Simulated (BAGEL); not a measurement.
# C3HF2 (SMILES C#C[C](F)F): UHF/3-21G (density fitting with qzvpp-jkfit)

What is the vertical doublet–quartet gap of C3HF2 at UHF/3-21G (density fitting with qzvpp-jkfit)? 

Program for the calculation: BAGEL 1.2.2.

6 further runs of the same task are left out: 6 that didn't finish.

### Step 1. The molecule

C3HF2 has 6 atoms, charge 0, and is taken as a doublet. SMILES: `C#C[C](F)F`. Geometry: relaxed at GFN2-xTB.

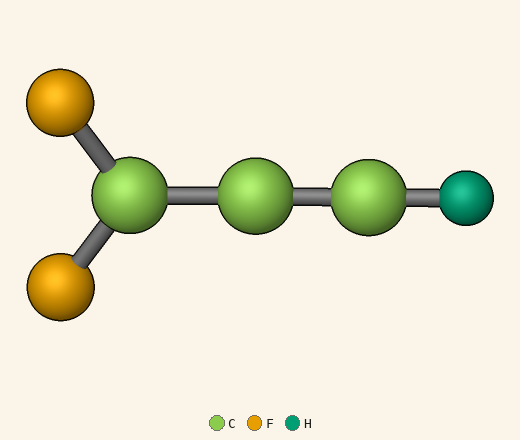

The structure, seen from a chosen angle (carbon green, fluorine amber, hydrogen teal).

### Step 2. The energy at UHF/3-21G (density fitting with qzvpp-jkfit)

Input file input.json:

```json
{ "bagel" : [

{
  "title" : "molecule",
  "basis" : "3-21g",
  "df_basis" : "qzvpp-jkfit",
  "angstrom" : true,
  "geometry" : [
    { "atom" : "C", "xyz" : [   -0.787000,    0.985710,    0.923950 ] },
    { "atom" : "C", "xyz" : [   -0.177700,    0.215580,    0.203790 ] },
    { "atom" : "C", "xyz" : [    0.508240,   -0.635170,   -0.594600 ] },
    { "atom" : "F", "xyz" : [    0.221530,   -1.925470,   -0.736420 ] },
    { "atom" : "F", "xyz" : [    1.551460,   -0.285480,   -1.340610 ] },
    { "atom" : "H", "xyz" : [   -1.316520,    1.644840,    1.543900 ] }
  ]
},
{ "title" : "uhf", "nopen" : 1 },
{ "title" : "print", "file" : "orbitals.molden", "orbitals" : true }

]}
```

Run with:

```sh
$ BAGEL_NUM_THREADS=1 BAGEL input.json > input.out
```

Output:

```text
* using 1 threads per process

  ===============================================================
  ===============================================================

  *** Geometry ***

  { "atom" : "C", "xyz" : [     -1.487214,      1.862722,      1.746012 ] },
  { "atom" : "C", "xyz" : [     -0.335804,      0.407387,      0.385107 ] },
  { "atom" : "C", "xyz" : [      0.960434,     -1.200297,     -1.123631 ] },
  { "atom" : "F", "xyz" : [      0.418631,     -3.638611,     -1.391632 ] },
  { "atom" : "F", "xyz" : [      2.931834,     -0.539479,     -2.533386 ] },
  { "atom" : "H", "xyz" : [     -2.487862,      3.108297,      2.917548 ] },

  Number of auxiliary basis functions:      397

  Since a DF basis is specified, we compute 2- and 3-index integrals:
    o Being stored without compression. Storage requirement is 0.007 GB

  Number of basis functions:       47
  Number of electrons      :       37

    * METHOD: MOLECULE                             0.11

  *** Open-shell HF ***

  === Nuclear Repulsion ===
   147.4936716753

      * DIIS with orbital gradients will be used.

  === UHF iteration (3-21g) ===
      0       -311.06273098          0.05731311           0.04
      1       -311.17947852          0.03584927           0.04
      2       -311.21336878          0.02266362           0.04
      3       -311.23481132          0.00252997           0.04
      4       -311.23689718          0.00107789           0.04
      5       -311.23850035          0.00047814           0.04
      6       -311.23938989          0.00027646           0.04
      7       -311.23992128          0.00021368           0.04
      8       -311.24053659          0.00015123           0.04
      9       -311.24127529          0.00007615           0.04
     10       -311.24154778          0.00003771           0.04
     11       -311.24166927          0.00002974           0.04
     12       -311.24172671          0.00001499           0.04
     13       -311.24174693          0.00001019           0.04
     14       -311.24175479          0.00000486           0.04
     15       -311.24175534          0.00000210           0.04
     16       -311.24175538          0.00000107           0.04
     17       -311.24175537          0.00000051           0.04
     18       -311.24175538          0.00000019           0.04
     19       -311.24175538          0.00000009           0.04
     20       -311.24175538          0.00000006           0.04
     21       -311.24175538          0.00000003           0.04
     22       -311.24175538          0.00000001           0.04
    * SCF iteration converged.

    * S^2 (UHF) is 1.0158

    * Permanent dipole moment:
           (    0.525269,    -0.655893,    -0.616033) a.u.

    * METHOD: UHF                                  0.98

    * METHOD: PRINT                                0.01

  ===============================================================
```

Run time: 1.2 s. Hardware: 1 thread of Arm Neoverse V1, shared host.

### Step 3. The quartet at the same level

Input file input.json:

```json
{ "bagel": [

{
  "title": "molecule",
  "basis": "3-21g",
  "df_basis": "qzvpp-jkfit",
  "angstrom": true,
  "geometry": [
    { "atom": "C", "xyz": [      -0.787000,       0.985710,       0.923950 ] },
    { "atom": "C", "xyz": [      -0.177700,       0.215580,       0.203790 ] },
    { "atom": "C", "xyz": [       0.508240,      -0.635170,      -0.594600 ] },
    { "atom": "F", "xyz": [       0.221530,      -1.925470,      -0.736420 ] },
    { "atom": "F", "xyz": [       1.551460,      -0.285480,      -1.340610 ] },
    { "atom": "H", "xyz": [      -1.316520,       1.644840,       1.543900 ] }
  ]
},

{ "title": "uhf", "nopen": 3 },

{ "title": "print", "file": "orbitals.molden", "orbitals": true }

]}
```

Run with:

```sh
$ BAGEL_NUM_THREADS=1 BAGEL input.json > input.out
```

Output:

```text
* using 1 threads per process

  ===============================================================
  ===============================================================

  *** Geometry ***

  { "atom" : "C", "xyz" : [     -1.487214,      1.862722,      1.746012 ] },
  { "atom" : "C", "xyz" : [     -0.335804,      0.407387,      0.385107 ] },
  { "atom" : "C", "xyz" : [      0.960434,     -1.200297,     -1.123631 ] },
  { "atom" : "F", "xyz" : [      0.418631,     -3.638611,     -1.391632 ] },
  { "atom" : "F", "xyz" : [      2.931834,     -0.539479,     -2.533386 ] },
  { "atom" : "H", "xyz" : [     -2.487862,      3.108297,      2.917548 ] },

  Number of auxiliary basis functions:      397

  Since a DF basis is specified, we compute 2- and 3-index integrals:
    o Being stored without compression. Storage requirement is 0.007 GB

  Number of basis functions:       47
  Number of electrons      :       37

    * METHOD: MOLECULE                             0.11

  *** Open-shell HF ***

  === Nuclear Repulsion ===
   147.4936716753

      * DIIS with orbital gradients will be used.

  === UHF iteration (3-21g) ===
      0       -310.90354597          0.05389663           0.04
      1       -311.01923635          0.03146408           0.04
      2       -311.05159646          0.01812079           0.04
      3       -311.06557543          0.00152329           0.04
      4       -311.06794928          0.00064188           0.04
      5       -311.06846127          0.00033294           0.04
      6       -311.06877719          0.00011110           0.04
      7       -311.06880737          0.00006662           0.04
      8       -311.06881978          0.00002985           0.04
      9       -311.06882078          0.00001448           0.04
     10       -311.06882098          0.00000695           0.04
     11       -311.06882102          0.00000209           0.04
     12       -311.06882103          0.00000095           0.04
     13       -311.06882103          0.00000033           0.04
     14       -311.06882103          0.00000018           0.04
     15       -311.06882103          0.00000011           0.04
     16       -311.06882103          0.00000008           0.04
     17       -311.06882103          0.00000006           0.04
     18       -311.06882103          0.00000004           0.04
     19       -311.06882103          0.00000004           0.04
     20       -311.06882103          0.00000003           0.04
     21       -311.06882103          0.00000002           0.04
     22       -311.06882103          0.00000002           0.04
     23       -311.06882103          0.00000001           0.04
    * SCF iteration converged.

    * S^2 (UHF) is 3.8686

    * Permanent dipole moment:
           (    0.495723,    -0.616835,    -0.580559) a.u.

    * METHOD: UHF                                  1.06

    * METHOD: PRINT                                0.01

  ===============================================================
```

It took 1.3 s on 1 thread of Arm Neoverse V1, shared host.

### Step 4. Summary of results

Level: UHF/3-21G (density fitting with qzvpp-jkfit).

| quantity | value |
| --- | --- |
| doublet: total energy | -311.24176 Eh |
| doublet: dipole moment | 2.65 D |
| doublet: ⟨S²⟩ | 1.016 |
| quartet: total energy | -311.06882 Eh |
| quartet: dipole moment | 2.49 D |
| quartet: ⟨S²⟩ | 3.869 |
| vertical energy of the quartet above the doublet | 4.706 eV |

In words: At this shape the quartet lies 4.71 eV (109 kcal/mol) above the doublet. ⟨S²⟩ (doublet) is 1.02 where a pure doublet has 0.75: the reference is spin-contaminated. ⟨S²⟩ (quartet) is 3.87 where a pure quartet has 3.75: the reference is spin-contaminated.
